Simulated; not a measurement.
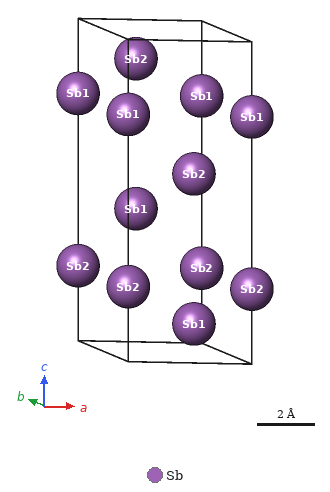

The structure as given in the input (spheres-only view of the cell 3 times as large as that of the calculation, set on its symmetry axes, seen slightly off an axis; atoms are numbered from 1 in the order of the input).

**What a change does: single-point calculation on Sb**

System: Sb (R-3m, 2 atoms in the cell).
Method of run A: DFT, PBE, all-electron LAPW, scalar-relativistic, no spin polarisation.

Text and figures count atoms from 1; the logs count them from 0 in places.

**Input file, run A**
```yaml
crystal:
  lattice:
    - [2.1873299643, 1.2628555437, 3.845212854]
    - [-2.1873299643, 1.2628555437, 3.845212854]
    - [0.0, -2.5257110874, 3.845212854]
  atoms:
    - { symbol: Sb, position: [0.7672376294, 0.7672376294, 0.7672376294] }
    - { symbol: Sb, position: [0.2327623706, 0.2327623706, 0.2327623706] }
kpoints:
  mp_grid: { grid: [14, 14, 14] }
scf:
  occupations: { method: fermi_dirac, width: 0.05 }
hamiltonian:
  xc: pbe
  pseudopotentials: { kind: all_electron, lapw: { basis_error: 0.0005 } }
output:
  forces: true
  stress: true
  eigenvalues: true
```

Launched with:
```bash
dft run input.yaml --threads 1 --pin off --max-ram 3072MiB --backend cpu --events-out ev --progress --plain --runs-dir out
```

Hardware: 1 thread of Intel Xeon @ 2.90GHz (Ice Lake), 192 GiB of memory available, shared host.

**Output, shortened to warnings, some set-up lines, iterations and results (run A)**
```
Basis set: ecut = 239.37617883326274 eV, 543 PW (Γ), exchange–correlation at level 2
Symmetry: 12 space group operations
k-points: 288 of 2744
Initial density: superposition of atomic densities (chi_scale 0.1, normalization cell)
[...]
SCF iter   1: F=—  HF=-352736.381461 eV  |F-HF|=—  |Δ(HF+E_count)|=         —  Δρ=1.19e-2  dr2=7.55e-2  ethr=1.62e-4  ⟨swp⟩=3.0  Hψ=53384  notcnv=0
SCF iter   2: F=—  HF=-352736.381328 eV  |F-HF|=—  |Δ(HF+E_count)|=   1.34e-4  Δρ=5.90e-3  dr2=1.90e-2  ethr=1.62e-4  ⟨swp⟩=2.0  Hψ=23962  notcnv=0
SCF iter   3: F=—  HF=-352736.383628 eV  |F-HF|=—  |Δ(HF+E_count)|=   2.30e-3  Δρ=4.78e-4  dr2=2.37e-4  ethr=5.15e-7  ⟨swp⟩=2.0  Hψ=41013  notcnv=0
SCF iter   4: F=—  HF=-352736.383173 eV  |F-HF|=—  |Δ(HF+E_count)|=         —  Δρ=9.94e-5  dr2=5.90e-6  ethr=5.15e-7  ⟨swp⟩=2.8  Hψ=24414  notcnv=0
SCF iter   5: F=—  HF=-352736.383176 eV  |F-HF|=—  |Δ(HF+E_count)|=   3.70e-6  Δρ=4.85e-5  dr2=2.56e-6  ethr=1.28e-8  ⟨swp⟩=3.0  Hψ=25238  notcnv=0
SCF iter   6: F=-352736.383176 eV  HF=-352736.383176 eV  |F-HF|=4.59e-8  |Δ(HF+E_count)|=   6.15e-7  Δρ=8.66e-6  dr2=6.41e-8  ethr=5.56e-9  ⟨swp⟩=2.9  Hψ=24751  notcnv=0
SCF 1 converged in 6 iterations: F = -352736.383176 eV  dr2 = 6.41e-8
SCF converged after 6 iterations
Free energy (F): -352736.383176 eV
Harris-Foulkes:  -352736.383176 eV  (|F-HF|=4.59e-8)
Internal energy: -352736.382200 eV  (E = F + TS)
E sigma→0 (E₀):  -352736.382688 eV
Entropy (-TS):   -0.000975 eV (-0.488 meV/atom)
Fermi energy:    11.788273 eV
--- Per-component energies (eV) ---
  E_band       = -1843.140100
  E_kinetic    = 371742.275798
  E_xc         = -9286.835120
  E_electrostatic = -715191.822878  (all electrons and nuclei)
  E_smearing   = -0.000975  (= −TS)
  E_closure    = 0.000000  (closes the sum)
  E_atoms      = -352728.128962  (free atoms, spherical and without spin; not in F)
  Σ components = -352736.383176   (vs F -352736.383176, Δ=0.00e0)
  Basis errors (estimates in eV, not in F): energy 2.1e-4 per atom: plane waves 1.9e-4 (1.0e-4 summed), levels above the bands 4.5e-48, relativity 2.7e-9, radial functions 2.1e-5, core shells 2.6e-9; eigenvalues (radial functions only) 2.4e-7; not estimated: angular momenta, meshes, grids; target …
--- Forces (eV/Å), atoms counted from 1 ---
  atom   1  Sb    -0.00000000     0.00000000     0.00072511
  atom   2  Sb     0.00000000    -0.00000000    -0.00072511
  max |Σ_I F_I| component: 4.63e-18 eV/Å
--- Stress (GPa, compression-positive) ---
        0.000792      -0.000000      -0.000000
       -0.000000       0.000792      -0.000000
       -0.000000       0.000000      -0.002946
  P = ⅓ Tr σ = -0.0005 GPa (-0.005 kbar)
```

The input of run B differs as follows (lines with − go, lines with + come):
```diff
-  pseudopotentials: { kind: all_electron, lapw: { basis_error: 0.0005 } }
+  pseudopotentials:
+    kind: all_electron
+    lapw: { basis_error: 0.0005 }
+    relativity: none
```

Predict how the results change.

Run B is non-relativistic, while run A includes scalar relativity. The total energies belong to different models, so their difference says nothing on which is more stable or more accurate. The pressure goes from 0.00 to 0.22 GPa. The largest force goes from 0.001 to 0.104 eV/Å. The SCF takes 9 iterations against 6.

**Output, shortened to warnings, some set-up lines, iterations and results (run B)**
```
Basis set: ecut = 238.80671054897795 eV, 543 PW (Γ), exchange–correlation at level 2
Symmetry: 12 space group operations
k-points: 288 of 2744
Initial density: superposition of atomic densities (chi_scale 0.1, normalization cell)
[...]
SCF iter   1: F=—  HF=-343709.615167 eV  |F-HF|=—  |Δ(HF+E_count)|=         —  Δρ=1.32e-2  dr2=9.19e-2  ethr=1.97e-4  ⟨swp⟩=3.0  Hψ=53239  notcnv=0
SCF iter   2: F=—  HF=-343709.612867 eV  |F-HF|=—  |Δ(HF+E_count)|=   2.30e-3  Δρ=9.00e-3  dr2=5.10e-2  ethr=1.97e-4  ⟨swp⟩=2.0  Hψ=23909  notcnv=0
SCF iter   3: F=—  HF=-343709.614936 eV  |F-HF|=—  |Δ(HF+E_count)|=   2.07e-3  Δρ=2.88e-3  dr2=7.67e-3  ethr=1.11e-4  ⟨swp⟩=2.0  Hψ=23897  notcnv=0
SCF iter   4: F=—  HF=-343709.614683 eV  |F-HF|=—  |Δ(HF+E_count)|=         —  Δρ=1.17e-3  dr2=1.84e-3  ethr=1.67e-5  ⟨swp⟩=2.0  Hψ=23925  notcnv=0
SCF iter   5: F=—  HF=-343709.614939 eV  |F-HF|=—  |Δ(HF+E_count)|=   2.56e-4  Δρ=4.81e-4  dr2=2.50e-4  ethr=4.00e-6  ⟨swp⟩=2.0  Hψ=24087  notcnv=0
SCF iter   6: F=—  HF=-343709.615130 eV  |F-HF|=—  |Δ(HF+E_count)|=   1.92e-4  Δρ=2.16e-4  dr2=4.98e-5  ethr=5.45e-7  ⟨swp⟩=3.0  Hψ=24903  notcnv=0
SCF iter   7: F=—  HF=-343709.615158 eV  |F-HF|=—  |Δ(HF+E_count)|=   2.77e-5  Δρ=6.02e-5  dr2=2.99e-6  ethr=6.53e-9  ⟨swp⟩=2.0  Hψ=41733  notcnv=0
SCF iter   8: F=—  HF=-343709.615158 eV  |F-HF|=—  |Δ(HF+E_count)|=   2.90e-7  Δρ=1.73e-5  dr2=1.49e-7  ethr=6.50e-9  ⟨swp⟩=3.0  Hψ=25363  notcnv=0
SCF iter   9: F=-343709.615158 eV  HF=-343709.615158 eV  |F-HF|=6.75e-9  |Δ(HF+E_count)|=   1.36e-7  Δρ=4.60e-6  dr2=1.56e-8  ethr=3.24e-10  ⟨swp⟩=3.0  Hψ=25395  notcnv=0
SCF 1 converged in 9 iterations: F = -343709.615158 eV  dr2 = 1.56e-8
SCF converged after 9 iterations
Free energy (F): -343709.615158 eV
Harris-Foulkes:  -343709.615158 eV  (|F-HF|=6.75e-9)
Internal energy: -343709.613288 eV  (E = F + TS)
E sigma→0 (E₀):  -343709.614223 eV
Entropy (-TS):   -0.001870 eV (-0.935 meV/atom)
Fermi energy:    12.271999 eV
--- Per-component energies (eV) ---
  E_band       = -1789.288942
  E_kinetic    = 343576.365426
  E_xc         = -9024.664977
  E_electrostatic = -678261.313738  (all electrons and nuclei)
  E_smearing   = -0.001870  (= −TS)
  E_closure    = 0.000000  (closes the sum)
  E_atoms      = -343701.255260  (free atoms, spherical and without spin; not in F)
  Σ components = -343709.615158   (vs F -343709.615158, Δ=0.00e0)
  Basis errors (estimates in eV, not in F): energy 2.1e-4 per atom: plane waves 1.9e-4 (1.0e-4 summed), levels above the bands 4.9e-44, relativity 0.0e0, radial functions 1.9e-5, core shells 2.3e-9; eigenvalues (radial functions only) 1.7e-7; not estimated: angular momenta, meshes, grids; target …
--- Forces (eV/Å), atoms counted from 1 ---
  atom   1  Sb    -0.00000000     0.00000000    -0.10436623
  atom   2  Sb     0.00000000     0.00000000     0.10436623
  max |Σ_I F_I| component: 9.25e-18 eV/Å
--- Stress (GPa, compression-positive) ---
        0.392830      -0.000000      -0.000000
       -0.000000       0.392830       0.000000
       -0.000000       0.000000      -0.121581
  P = ⅓ Tr σ = 0.2214 GPa (2.214 kbar)
```

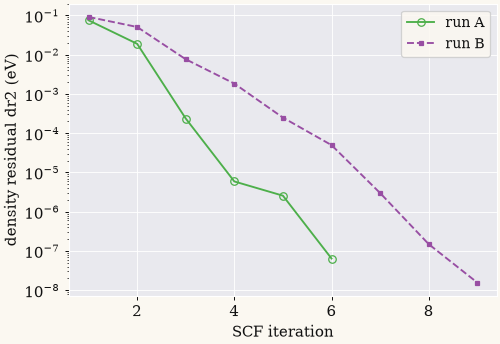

Convergence of the two runs: density residual dr2 against the SCF iteration. Run A takes 6 iterations in all, and run B takes 9.

**The two runs side by side**

| quantity | run A | run B |
| --- | --- | --- |
| outcome | converged | converged |
| free energy per atom (eV) | −176368.1916 | −171854.8076 |
| energy per atom, smearing taken to zero (eV) | −176368.1913 | −171854.8071 |
| pressure (GPa) | 0.00 | 0.22 |
| largest force (eV/Å) | 0.001 | 0.104 |
| SCF iterations | 6 | 9 |
| irreducible k-points | 288 | 288 |
| plane waves at Γ | 543 | 543 |
| wall time (shared host) | 84 s | 1.8 min |
